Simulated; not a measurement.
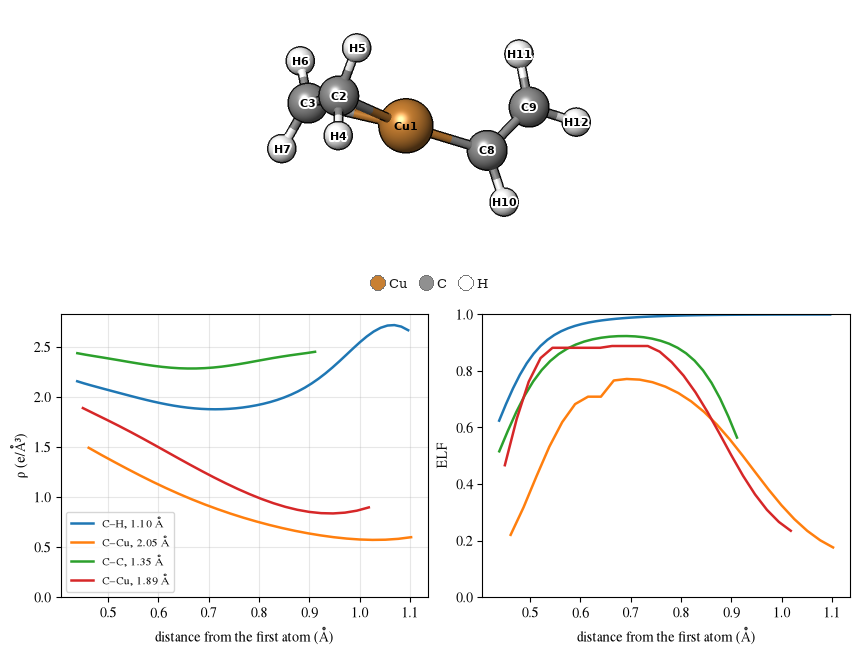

The picture shows: C$_{4}$H$_{7}$Cu. Total electron density and ELF along straight lines between neighbouring atoms. The curves leave out the atomic cores. The structure is drawn too.

Geometry: r2SCAN-D4/def2-SVP.

All numbers below come from RKS PBE0-D4/def2-TZVP.

```json
{"atom": "Cu", "x (Å)": "-0.0786", "y (Å)": "-0.2855", "z (Å)": "0.0923"}
{"atom": "C", "x (Å)": "0.6212", "y (Å)": "-0.3980", "z (Å)": "2.0167"}
{"atom": "C", "x (Å)": "-0.6962", "y (Å)": "-0.0057", "z (Å)": "2.0283"}
{"atom": "H", "x (Å)": "0.9043", "y (Å)": "-1.4485", "z (Å)": "2.1525"}
{"atom": "H", "x (Å)": "1.4352", "y (Å)": "0.3352", "z (Å)": "2.0630"}
{"atom": "H", "x (Å)": "-0.9755", "y (Å)": "1.0532", "z (Å)": "2.0839"}
{"atom": "H", "x (Å)": "-1.5057", "y (Å)": "-0.7307", "z (Å)": "2.1739"}
{"atom": "C", "x (Å)": "-0.1091", "y (Å)": "-0.3441", "z (Å)": "-1.8008"}
{"atom": "C", "x (Å)": "0.1738", "y (Å)": "0.7165", "z (Å)": "-2.5869"}
{"atom": "H", "x (Å)": "-0.3671", "y (Å)": "-1.2636", "z (Å)": "-2.3568"}
{"atom": "H", "x (Å)": "0.4478", "y (Å)": "1.7001", "z (Å)": "-2.1781"}
{"atom": "H", "x (Å)": "0.1498", "y (Å)": "0.6712", "z (Å)": "-3.6881"}
```

> What can be read from the curves?

C–H (1.10 Å): ρ at the midpoint is about 2 e/Å³; the ELF climbs to about 1 towards the hydrogen, as it does in any bond to H; a covalent bond by its length.
C–Cu (2.05 Å): ρ at the midpoint is about 0.57 e/Å³; the ELF peaks at about 0.75 in the valence shell of C, 0.7 Å from its nucleus, and is about 0.30 at the midpoint.
C–C (1.35 Å): ρ is about 2.3 e/Å³ halfway; the ELF peaks at about 0.90 between the atoms: a covalent bond.
C–Cu (1.89 Å): ρ is about 0.84 e/Å³ halfway; the ELF peaks at about 0.90 in the valence shell of C, 0.7 Å from its nucleus, and is about 0.35 at the midpoint.

Run time: the PBE0-D4/def2-TZVP single point behind this (12 atoms in its input) took 4.3 s on 2 threads of AMD EPYC 7R13. The command was `dft run in.yaml --threads 2 --pin off --events-out ev --progress --plain --max-ram 32768MiB --backend cpu`. The host was shared with other jobs. The program was a development build.
